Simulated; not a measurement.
# GeH₂BrClOF₂: molecular dynamics (part 1 of 3)

- system: GeH₂BrClOF₂
- method: RKS B3LYP-D4/def2-SVP

It belongs to a series of runs on one base structure; here: dynamics from the highest image of the converged band. Figures and captions count atoms from 1; the log counts them from 0 in places.

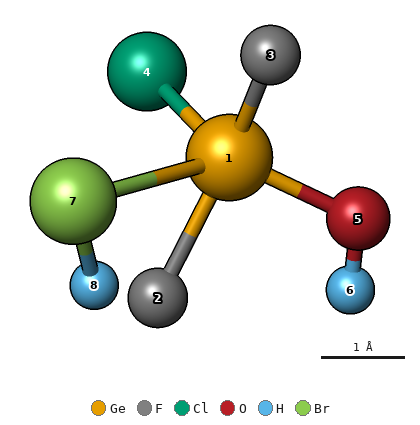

Fig. 1: The input geometry (ball-and-stick view, seen at a tilt; atoms are numbered from 1 in the order of the input). Sticks mark near contacts. Bond lengths as drawn: Br–Ge 2.73 Å, Br–H 1.59 Å, Cl–Ge 2.13 Å, F–Ge 1.73 to 1.94 Å, Ge–O 1.75 Å and H–O 0.97 Å.

Input
```yaml
crystal:
  periodic: [false, false, false]
  atoms:
    - { symbol: Ge, position_ang: [-0.004092, 0.215511, -0.147715] }
    - { symbol: F, position_ang: [-0.709173, 0.35448, 1.650424] }
    - { symbol: F, position_ang: [1.34495, 0.207628, -1.233689] }
    - { symbol: Cl, position_ang: [-1.384879, 1.592985, -1.012139] }
    - { symbol: O, position_ang: [-0.347866, -1.500673, -0.152448] }
    - { symbol: H, position_ang: [-0.944526, -1.738713, 0.572859] }
    - { symbol: Br, position_ang: [1.649467, 1.68155, 1.45149] }
    - { symbol: H, position_ang: [0.293318, 1.087732, 2.024418] }
basis:
  gaussian: { orbitals: def2-SVP }
hamiltonian:
  xc: b3lyp
  dispersion: d4
md:
  timestep: 0.5
  n_steps: 200
  ensemble: nve
  temperature: 300.0
  initial_velocities: maxwell_boltzmann
  seed: 8268
```

Run on 4 threads of Arm Neoverse V1, 24 GiB of memory available, shared host.

Command:
```bash
dft run input.yaml --threads 4 --pin off --max-ram 5120MiB --backend cpu --events-out ev --progress --plain --runs-dir out
```

Log
```
Engine: dft, aarch64-unknown-linux-gnu
Functional definition: B3LYP
  parameter a0 = 0.2
  parameter ax = 0.72
  parameter ac = 0.81
  exchange = (1 - a0 - ax)*slater_x + ax*b88_x + a0*exact_x
  correlation = (1 - ac)*vwn_rpa_c + ac*lyp_c
1362 factors; integrals over basis functions are off by at most 3.0e-4 eV
mean field evaluation 1: about -146572.6468 eV, gradient 6.8e1 eV
mean field evaluation 2: about -146547.8612 eV, gradient 1.3e2 eV
mean field evaluation 4: about -146580.0620 eV, gradient 9.4e0 eV
mean field evaluation 8: about -146580.2203 eV, gradient 6.7e-1 eV
mean field evaluation 16: about -146580.2212 eV, gradient 9.7e-5 eV
mean field -146580.22116865 eV, -5386.7237723055 hartree, gradient 2.1e-5 eV, S^2 0.000000; 0 other end points of the search recorded, 0 dependent functions left out
the calculation of the forces begins
reference -146580.22140751 eV, -5386.7237810834 hartree; 56, 56 occupied and 78, 78 virtual orbitals, 1362 factors
md step     0: t =     0.00 fs  T =   300.0 K  F+E_penalty+E_count = -146580.61501656 eV  E_kin = 0.232668 eV  conserved = -146580.38234857 eV  (30 SCF iters)
these checks for a lower state are left out or cut short: starts, cluster_reference, orbital_swaps, neighbouring_geometries, increment
1362 factors; integrals over basis functions are off by at most 2.9e-4 eV
mean field -146580.21605278 eV, -5386.7235843006 hartree, gradient 9.9e-6 eV, S^2 0.000000; 0 other end points of the search recorded, 0 dependent functions left out
the calculation of the forces begins
reference -146580.21629211 eV, -5386.7235930961 hartree; 56, 56 occupied and 78, 78 virtual orbitals, 1362 factors
md step     1: t =     0.50 fs  T =   293.5 K  F+E_penalty+E_count = -146580.60982748 eV  E_kin = 0.227631 eV  conserved = -146580.38219600 eV  (32 SCF iters, 3 dispersion substeps)
[... from here on the SCF iterations and repeated set-up lines of each step are left out, up to the last step ...]
md step     2: t =     1.00 fs  T =   276.4 K  F+E_penalty+E_count = -146580.59627028 eV  E_kin = 0.214365 eV  conserved = -146580.38190568 eV  (32 SCF iters, 3 dispersion substeps)
md step     3: t =     1.50 fs  T =   254.2 K  F+E_penalty+E_count = -146580.57876375 eV  E_kin = 0.197156 eV  conserved = -146580.38160733 eV  (32 SCF iters, 3 dispersion substeps)
md step     4: t =     2.00 fs  T =   232.8 K  F+E_penalty+E_count = -146580.56195273 eV  E_kin = 0.180554 eV  conserved = -146580.38139880 eV  (31 SCF iters, 3 dispersion substeps)
md step     5: t =     2.50 fs  T =   216.3 K  F+E_penalty+E_count = -146580.54912142 eV  E_kin = 0.167789 eV  conserved = -146580.38133225 eV  (33 SCF iters, 3 dispersion substeps)
md step     6: t =     3.00 fs  T =   206.2 K  F+E_penalty+E_count = -146580.54132436 eV  E_kin = 0.159909 eV  conserved = -146580.38141581 eV  (32 SCF iters, 3 dispersion substeps)
md step     7: t =     3.50 fs  T =   200.7 K  F+E_penalty+E_count = -146580.53724547 eV  E_kin = 0.155629 eV  conserved = -146580.38161615 eV  (32 SCF iters, 3 dispersion substeps)
md step     8: t =     4.00 fs  T =   195.9 K  F+E_penalty+E_count = -146580.53376667 eV  E_kin = 0.151912 eV  conserved = -146580.38185451 eV  (32 SCF iters, 3 dispersion substeps)
md step     9: t =     4.50 fs  T =   187.3 K  F+E_penalty+E_count = -146580.52725731 eV  E_kin = 0.145243 eV  conserved = -146580.38201451 eV  (32 SCF iters, 3 dispersion substeps)
md step    10: t =     5.00 fs  T =   172.1 K  F+E_penalty+E_count = -146580.51541594 eV  E_kin = 0.133437 eV  conserved = -146580.38197885 eV  (32 SCF iters, 3 dispersion substeps)
md step    11: t =     5.50 fs  T =   151.3 K  F+E_penalty+E_count = -146580.49902829 eV  E_kin = 0.117321 eV  conserved = -146580.38170724 eV  (32 SCF iters, 3 dispersion substeps)
md step    12: t =     6.00 fs  T =   130.4 K  F+E_penalty+E_count = -146580.48245575 eV  E_kin = 0.101145 eV  conserved = -146580.38131116 eV  (32 SCF iters, 3 dispersion substeps)
md step    13: t =     6.50 fs  T =   117.1 K  F+E_penalty+E_count = -146580.47183067 eV  E_kin = 0.090803 eV  conserved = -146580.38102811 eV  (25 SCF iters, 3 dispersion substeps)
md step    14: t =     7.00 fs  T =   116.6 K  F+E_penalty+E_count = -146580.47146679 eV  E_kin = 0.090412 eV  conserved = -146580.38105462 eV  (26 SCF iters, 3 dispersion substeps)
md step    15: t =     7.50 fs  T =   128.4 K  F+E_penalty+E_count = -146580.48095896 eV  E_kin = 0.099584 eV  conserved = -146580.38137452 eV  (25 SCF iters, 3 dispersion substeps)
md step    16: t =     8.00 fs  T =   146.5 K  F+E_penalty+E_count = -146580.49541542 eV  E_kin = 0.113641 eV  conserved = -146580.38177422 eV  (32 SCF iters, 3 dispersion substeps)
md step    17: t =     8.50 fs  T =   163.2 K  F+E_penalty+E_count = -146580.50861102 eV  E_kin = 0.126585 eV  conserved = -146580.38202641 eV  (32 SCF iters, 3 dispersion substeps)
md step    18: t =     9.00 fs  T =   173.3 K  F+E_penalty+E_count = -146580.51644281 eV  E_kin = 0.134402 eV  conserved = -146580.38204095 eV  (32 SCF iters, 3 dispersion substeps)
md step    19: t =     9.50 fs  T =   176.1 K  F+E_penalty+E_count = -146580.51842584 eV  E_kin = 0.136554 eV  conserved = -146580.38187167 eV  (30 SCF iters, 3 dispersion substeps)
md step    20: t =    10.00 fs  T =   174.5 K  F+E_penalty+E_count = -146580.51699523 eV  E_kin = 0.135358 eV  conserved = -146580.38163698 eV  (32 SCF iters, 3 dispersion substeps)
md step    21: t =    10.50 fs  T =   173.1 K  F+E_penalty+E_count = -146580.51572254 eV  E_kin = 0.134276 eV  conserved = -146580.38144664 eV  (31 SCF iters, 3 dispersion substeps)
md step    22: t =    11.00 fs  T =   175.6 K  F+E_penalty+E_count = -146580.51756666 eV  E_kin = 0.136194 eV  conserved = -146580.38137218 eV  (32 SCF iters, 3 dispersion substeps)
md step    23: t =    11.50 fs  T =   183.4 K  F+E_penalty+E_count = -146580.52370425 eV  E_kin = 0.142264 eV  conserved = -146580.38144067 eV  (32 SCF iters, 3 dispersion substeps)
md step    24: t =    12.00 fs  T =   195.2 K  F+E_penalty+E_count = -146580.53306626 eV  E_kin = 0.151427 eV  conserved = -146580.38163904 eV  (32 SCF iters, 3 dispersion substeps)
md step    25: t =    12.50 fs  T =   207.1 K  F+E_penalty+E_count = -146580.54256008 eV  E_kin = 0.160649 eV  conserved = -146580.38191093 eV  (32 SCF iters, 3 dispersion substeps)
md step    26: t =    13.00 fs  T =   213.8 K  F+E_penalty+E_count = -146580.54799815 eV  E_kin = 0.165840 eV  conserved = -146580.38215803 eV  (32 SCF iters, 3 dispersion substeps)
md step    27: t =    13.50 fs  T =   210.7 K  F+E_penalty+E_count = -146580.54569502 eV  E_kin = 0.163441 eV  conserved = -146580.38225428 eV  (32 SCF iters, 3 dispersion substeps)
md step    28: t =    14.00 fs  T =   196.4 K  F+E_penalty+E_count = -146580.53440892 eV  E_kin = 0.152304 eV  conserved = -146580.38210476 eV  (32 SCF iters, 3 dispersion substeps)
md step    29: t =    14.50 fs  T =   174.0 K  F+E_penalty+E_count = -146580.51670646 eV  E_kin = 0.134975 eV  conserved = -146580.38173097 eV  (32 SCF iters, 3 dispersion substeps)
md step    30: t =    15.00 fs  T =   151.1 K  F+E_penalty+E_count = -146580.49848633 eV  E_kin = 0.117170 eV  conserved = -146580.38131664 eV  (32 SCF iters, 3 dispersion substeps)
md step    31: t =    15.50 fs  T =   135.4 K  F+E_penalty+E_count = -146580.48613351 eV  E_kin = 0.105022 eV  conserved = -146580.38111168 eV  (32 SCF iters, 3 dispersion substeps)
md step    32: t =    16.00 fs  T =   130.9 K  F+E_penalty+E_count = -146580.48279230 eV  E_kin = 0.101558 eV  conserved = -146580.38123469 eV  (31 SCF iters, 3 dispersion substeps)
md step    33: t =    16.50 fs  T =   135.5 K  F+E_penalty+E_count = -146580.48662363 eV  E_kin = 0.105055 eV  conserved = -146580.38156829 eV  (32 SCF iters, 3 dispersion substeps)
md step    34: t =    17.00 fs  T =   142.7 K  F+E_penalty+E_count = -146580.49253061 eV  E_kin = 0.110662 eV  conserved = -146580.38186871 eV  (31 SCF iters, 3 dispersion substeps)
md step    35: t =    17.50 fs  T =   146.8 K  F+E_penalty+E_count = -146580.49578646 eV  E_kin = 0.113822 eV  conserved = -146580.38196426 eV  (32 SCF iters, 3 dispersion substeps)
md step    36: t =    18.00 fs  T =   145.5 K  F+E_penalty+E_count = -146580.49470679 eV  E_kin = 0.112865 eV  conserved = -146580.38184201 eV  (31 SCF iters, 3 dispersion substeps)
md step    37: t =    18.50 fs  T =   141.0 K  F+E_penalty+E_count = -146580.49097676 eV  E_kin = 0.109375 eV  conserved = -146580.38160156 eV  (33 SCF iters, 3 dispersion substeps)
md step    38: t =    19.00 fs  T =   137.8 K  F+E_penalty+E_count = -146580.48821001 eV  E_kin = 0.106843 eV  conserved = -146580.38136696 eV  (30 SCF iters, 3 dispersion substeps)
md step    39: t =    19.50 fs  T =   140.3 K  F+E_penalty+E_count = -146580.49002098 eV  E_kin = 0.108788 eV  conserved = -146580.38123287 eV  (33 SCF iters, 3 dispersion substeps)
md step    40: t =    20.00 fs  T =   151.2 K  F+E_penalty+E_count = -146580.49849359 eV  E_kin = 0.117246 eV  conserved = -146580.38124804 eV  (33 SCF iters, 3 dispersion substeps)
md step    41: t =    20.50 fs  T =   170.1 K  F+E_penalty+E_count = -146580.51336233 eV  E_kin = 0.131945 eV  conserved = -146580.38141745 eV  (33 SCF iters, 3 dispersion substeps)
md step    42: t =    21.00 fs  T =   193.7 K  F+E_penalty+E_count = -146580.53192701 eV  E_kin = 0.150224 eV  conserved = -146580.38170306 eV  (31 SCF iters, 3 dispersion substeps)
md step    43: t =    21.50 fs  T =   216.2 K  F+E_penalty+E_count = -146580.54969800 eV  E_kin = 0.167678 eV  conserved = -146580.38201998 eV  (32 SCF iters, 3 dispersion substeps)
md step    44: t =    22.00 fs  T =   231.5 K  F+E_penalty+E_count = -146580.56179010 eV  E_kin = 0.179547 eV  conserved = -146580.38224304 eV  (32 SCF iters, 3 dispersion substeps)
md step    45: t =    22.50 fs  T =   235.5 K  F+E_penalty+E_count = -146580.56489910 eV  E_kin = 0.182652 eV  conserved = -146580.38224712 eV  (32 SCF iters, 3 dispersion substeps)
md step    46: t =    23.00 fs  T =   228.5 K  F+E_penalty+E_count = -146580.55917866 eV  E_kin = 0.177188 eV  conserved = -146580.38199033 eV  (31 SCF iters, 3 dispersion substeps)
md step    47: t =    23.50 fs  T =   215.5 K  F+E_penalty+E_count = -146580.54874460 eV  E_kin = 0.167152 eV  conserved = -146580.38159278 eV  (32 SCF iters, 3 dispersion substeps)
md step    48: t =    24.00 fs  T =   204.3 K  F+E_penalty+E_count = -146580.53972441 eV  E_kin = 0.158417 eV  conserved = -146580.38130735 eV  (32 SCF iters, 3 dispersion substeps)
md step    49: t =    24.50 fs  T =   200.0 K  F+E_penalty+E_count = -146580.53644835 eV  E_kin = 0.155113 eV  conserved = -146580.38133508 eV  (33 SCF iters, 3 dispersion substeps)
md step    50: t =    25.00 fs  T =   202.2 K  F+E_penalty+E_count = -146580.53849356 eV  E_kin = 0.156849 eV  conserved = -146580.38164464 eV  (33 SCF iters, 3 dispersion substeps)
md step    51: t =    25.50 fs  T =   205.2 K  F+E_penalty+E_count = -146580.54113083 eV  E_kin = 0.159127 eV  conserved = -146580.38200374 eV  (32 SCF iters, 3 dispersion substeps)
md step    52: t =    26.00 fs  T =   201.9 K  F+E_penalty+E_count = -146580.53875708 eV  E_kin = 0.156576 eV  conserved = -146580.38218154 eV  (31 SCF iters, 3 dispersion substeps)
md step    53: t =    26.50 fs  T =   188.7 K  F+E_penalty+E_count = -146580.52841986 eV  E_kin = 0.146320 eV  conserved = -146580.38210032 eV  (32 SCF iters, 3 dispersion substeps)
md step    54: t =    27.00 fs  T =   166.7 K  F+E_penalty+E_count = -146580.51112611 eV  E_kin = 0.129294 eV  conserved = -146580.38183241 eV  (32 SCF iters, 3 dispersion substeps)
md step    55: t =    27.50 fs  T =   141.0 K  F+E_penalty+E_count = -146580.49085425 eV  E_kin = 0.109342 eV  conserved = -146580.38151243 eV  (33 SCF iters, 3 dispersion substeps)
md step    56: t =    28.00 fs  T =   117.7 K  F+E_penalty+E_count = -146580.47252660 eV  E_kin = 0.091269 eV  conserved = -146580.38125791 eV  (33 SCF iters, 3 dispersion substeps)
md step    57: t =    28.50 fs  T =   101.8 K  F+E_penalty+E_count = -146580.46012560 eV  E_kin = 0.078984 eV  conserved = -146580.38114195 eV  (30 SCF iters, 3 dispersion substeps)
md step    58: t =    29.00 fs  T =    95.8 K  F+E_penalty+E_count = -146580.45548268 eV  E_kin = 0.074292 eV  conserved = -146580.38119022 eV  (26 SCF iters, 3 dispersion substeps)
md step    59: t =    29.50 fs  T =    98.6 K  F+E_penalty+E_count = -146580.45784219 eV  E_kin = 0.076458 eV  conserved = -146580.38138395 eV  (25 SCF iters, 3 dispersion substeps)
md step    60: t =    30.00 fs  T =   106.4 K  F+E_penalty+E_count = -146580.46418036 eV  E_kin = 0.082523 eV  conserved = -146580.38165742 eV  (33 SCF iters, 3 dispersion substeps)
md step    61: t =    30.50 fs  T =   114.0 K  F+E_penalty+E_count = -146580.47028949 eV  E_kin = 0.088389 eV  conserved = -146580.38190033 eV  (32 SCF iters, 3 dispersion substeps)
md step    62: t =    31.00 fs  T =   116.8 K  F+E_penalty+E_count = -146580.47254748 eV  E_kin = 0.090565 eV  conserved = -146580.38198231 eV  (32 SCF iters, 3 dispersion substeps)
md step    63: t =    31.50 fs  T =   113.6 K  F+E_penalty+E_count = -146580.46991244 eV  E_kin = 0.088091 eV  conserved = -146580.38182134 eV  (32 SCF iters, 3 dispersion substeps)
md step    64: t =    32.00 fs  T =   107.8 K  F+E_penalty+E_count = -146580.46506758 eV  E_kin = 0.083595 eV  conserved = -146580.38147224 eV  (32 SCF iters, 3 dispersion substeps)
md step    65: t =    32.50 fs  T =   106.1 K  F+E_penalty+E_count = -146580.46344836 eV  E_kin = 0.082300 eV  conserved = -146580.38114801 eV  (26 SCF iters, 3 dispersion substeps)
md step    66: t =    33.00 fs  T =   114.6 K  F+E_penalty+E_count = -146580.46999114 eV  E_kin = 0.088905 eV  conserved = -146580.38108623 eV  (27 SCF iters, 3 dispersion substeps)
md step    67: t =    33.50 fs  T =   134.4 K  F+E_penalty+E_count = -146580.48561203 eV  E_kin = 0.104263 eV  conserved = -146580.38134919 eV  (32 SCF iters, 3 dispersion substeps)
md step    68: t =    34.00 fs  T =   160.6 K  F+E_penalty+E_count = -146580.50630299 eV  E_kin = 0.124539 eV  conserved = -146580.38176403 eV  (32 SCF iters, 3 dispersion substeps)
md step    69: t =    34.50 fs  T =   185.1 K  F+E_penalty+E_count = -146580.52566816 eV  E_kin = 0.143589 eV  conserved = -146580.38207913 eV  (32 SCF iters, 3 dispersion substeps)
md step    70: t =    35.00 fs  T =   201.8 K  F+E_penalty+E_count = -146580.53869888 eV  E_kin = 0.156545 eV  conserved = -146580.38215379 eV  (32 SCF iters, 3 dispersion substeps)
md step    71: t =    35.50 fs  T =   208.9 K  F+E_penalty+E_count = -146580.54401460 eV  E_kin = 0.162006 eV  conserved = -146580.38200899 eV  (32 SCF iters, 3 dispersion substeps)
md step    72: t =    36.00 fs  T =   208.8 K  F+E_penalty+E_count = -146580.54368019 eV  E_kin = 0.161920 eV  conserved = -146580.38176006 eV  (32 SCF iters, 3 dispersion substeps)
md step    73: t =    36.50 fs  T =   206.3 K  F+E_penalty+E_count = -146580.54150283 eV  E_kin = 0.159971 eV  conserved = -146580.38153169 eV  (32 SCF iters, 3 dispersion substeps)
md step    74: t =    37.00 fs  T =   205.9 K  F+E_penalty+E_count = -146580.54108507 eV  E_kin = 0.159673 eV  conserved = -146580.38141218 eV  (32 SCF iters, 3 dispersion substeps)
md step    75: t =    37.50 fs  T =   210.1 K  F+E_penalty+E_count = -146580.54439145 eV  E_kin = 0.162949 eV  conserved = -146580.38144227 eV  (32 SCF iters, 3 dispersion substeps)
md step    76: t =    38.00 fs  T =   218.5 K  F+E_penalty+E_count = -146580.55105754 eV  E_kin = 0.169437 eV  conserved = -146580.38162033 eV  (32 SCF iters, 3 dispersion substeps)
md step    77: t =    38.50 fs  T =   227.6 K  F+E_penalty+E_count = -146580.55843235 eV  E_kin = 0.176535 eV  conserved = -146580.38189779 eV  (31 SCF iters, 3 dispersion substeps)
md step    78: t =    39.00 fs  T =   232.3 K  F+E_penalty+E_count = -146580.56237341 eV  E_kin = 0.180193 eV  conserved = -146580.38218066 eV  (31 SCF iters, 3 dispersion substeps)
md step    79: t =    39.50 fs  T =   227.5 K  F+E_penalty+E_count = -146580.55877873 eV  E_kin = 0.176441 eV  conserved = -146580.38233758 eV  (32 SCF iters, 3 dispersion substeps)
md step    80: t =    40.00 fs  T =   210.7 K  F+E_penalty+E_count = -146580.54563163 eV  E_kin = 0.163384 eV  conserved = -146580.38224760 eV  (32 SCF iters, 3 dispersion substeps)
md step    81: t =    40.50 fs  T =   184.2 K  F+E_penalty+E_count = -146580.52478049 eV  E_kin = 0.142894 eV  conserved = -146580.38188628 eV  (32 SCF iters, 3 dispersion substeps)
md step    82: t =    41.00 fs  T =   155.7 K  F+E_penalty+E_count = -146580.50216529 eV  E_kin = 0.120773 eV  conserved = -146580.38139232 eV  (32 SCF iters, 3 dispersion substeps)
md step    83: t =    41.50 fs  T =   134.8 K  F+E_penalty+E_count = -146580.48557596 eV  E_kin = 0.104551 eV  conserved = -146580.38102526 eV  (32 SCF iters, 3 dispersion substeps)
md step    84: t =    42.00 fs  T =   128.6 K  F+E_penalty+E_count = -146580.48074295 eV  E_kin = 0.099762 eV  conserved = -146580.38098097 eV  (32 SCF iters, 3 dispersion substeps)
md step    85: t =    42.50 fs  T =   138.2 K  F+E_penalty+E_count = -146580.48843265 eV  E_kin = 0.107195 eV  conserved = -146580.38123721 eV  (33 SCF iters, 3 dispersion substeps)
md step    86: t =    43.00 fs  T =   158.8 K  F+E_penalty+E_count = -146580.50475718 eV  E_kin = 0.123164 eV  conserved = -146580.38159342 eV  (32 SCF iters, 3 dispersion substeps)
md step    87: t =    43.50 fs  T =   183.5 K  F+E_penalty+E_count = -146580.52414495 eV  E_kin = 0.142295 eV  conserved = -146580.38184990 eV  (31 SCF iters, 3 dispersion substeps)
md step    88: t =    44.00 fs  T =   206.9 K  F+E_penalty+E_count = -146580.54240670 eV  E_kin = 0.160476 eV  conserved = -146580.38193116 eV  (32 SCF iters, 3 dispersion substeps)
md step    89: t =    44.50 fs  T =   227.1 K  F+E_penalty+E_count = -146580.55801772 eV  E_kin = 0.176140 eV  conserved = -146580.38187722 eV  (31 SCF iters, 3 dispersion substeps)
md step    90: t =    45.00 fs  T =   244.8 K  F+E_penalty+E_count = -146580.57161320 eV  E_kin = 0.189840 eV  conserved = -146580.38177280 eV  (32 SCF iters, 3 dispersion substeps)
md step    91: t =    45.50 fs  T =   261.7 K  F+E_penalty+E_count = -146580.58469212 eV  E_kin = 0.202996 eV  conserved = -146580.38169564 eV  (32 SCF iters, 3 dispersion substeps)
md step    92: t =    46.00 fs  T =   279.4 K  F+E_penalty+E_count = -146580.59837166 eV  E_kin = 0.216676 eV  conserved = -146580.38169547 eV  (32 SCF iters, 3 dispersion substeps)
md step    93: t =    46.50 fs  T =   297.6 K  F+E_penalty+E_count = -146580.61256056 eV  E_kin = 0.230768 eV  conserved = -146580.38179255 eV  (32 SCF iters, 3 dispersion substeps)
md step    94: t =    47.00 fs  T =   314.2 K  F+E_penalty+E_count = -146580.62562927 eV  E_kin = 0.243654 eV  conserved = -146580.38197554 eV  (32 SCF iters, 3 dispersion substeps)
md step    95: t =    47.50 fs  T =   325.5 K  F+E_penalty+E_count = -146580.63462680 eV  E_kin = 0.252432 eV  conserved = -146580.38219461 eV  (32 SCF iters, 3 dispersion substeps)
md step    96: t =    48.00 fs  T =   327.2 K  F+E_penalty+E_count = -146580.63613328 eV  E_kin = 0.253776 eV  conserved = -146580.38235696 eV  (32 SCF iters, 3 dispersion substeps)
md step    97: t =    48.50 fs  T =   316.4 K  F+E_penalty+E_count = -146580.62775283 eV  E_kin = 0.245405 eV  conserved = -146580.38234791 eV  (30 SCF iters, 3 dispersion substeps)
md step    98: t =    49.00 fs  T =   293.7 K  F+E_penalty+E_count = -146580.60986820 eV  E_kin = 0.227777 eV  conserved = -146580.38209163 eV  (32 SCF iters, 3 dispersion substeps)
md step    99: t =    49.50 fs  T =   264.4 K  F+E_penalty+E_count = -146580.58668572 eV  E_kin = 0.205048 eV  conserved = -146580.38163772 eV  (32 SCF iters, 3 dispersion substeps)
md step   100: t =    50.00 fs  T =   237.4 K  F+E_penalty+E_count = -146580.56533457 eV  E_kin = 0.184145 eV  conserved = -146580.38118964 eV  (32 SCF iters, 3 dispersion substeps)
md step   101: t =    50.50 fs  T =   221.4 K  F+E_penalty+E_count = -146580.55273412 eV  E_kin = 0.171745 eV  conserved = -146580.38098908 eV  (32 SCF iters, 3 dispersion substeps)
```

Run time: the B3LYP-D4/def2-SVP dynamics run behind this (8 atoms in its input) took 11 min of wall time on 4 threads of Arm Neoverse V1. The machine was shared, so the time is rough. The program was a development build.
